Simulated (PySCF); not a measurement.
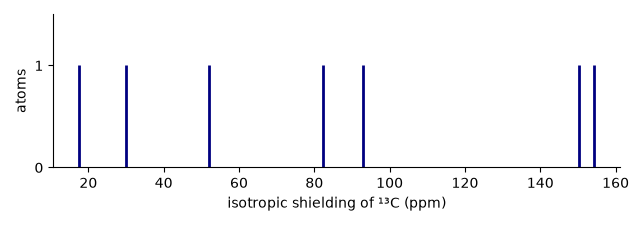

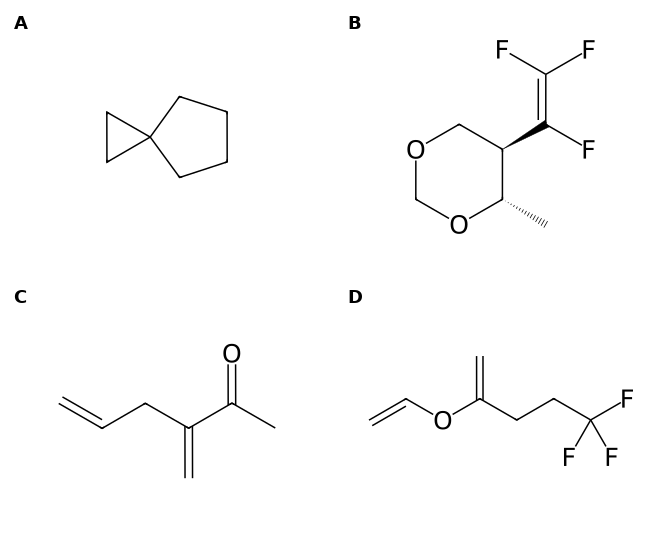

The sticks are computed shieldings of one of the molecules, for one fixed geometry (PBE0-D3(BJ)/def2-SVP) with near-equal lines merged to their mean. Low shielding means a high chemical shift. Method: GIAO PBE0/pcSseg-1 NMR shielding, non-relativistic, IEF-PCM chloroform (PySCF 2.14.0).

### Match the spectrum to a structure.

D, `C=COC(=C)CCC(F)(F)F`. Its 7 C atoms give lines at 17.5, 30.1, 52.1, 82.2, 92.8, 150.2, 154.4 ppm.

Time and hardware: 4 timed runs behind this (PBE0/pcSseg-1 NMR shielding; inputs of 18 to 21 atoms) took 72 s to 2.7 min of wall time each, on one thread (processor not recorded).
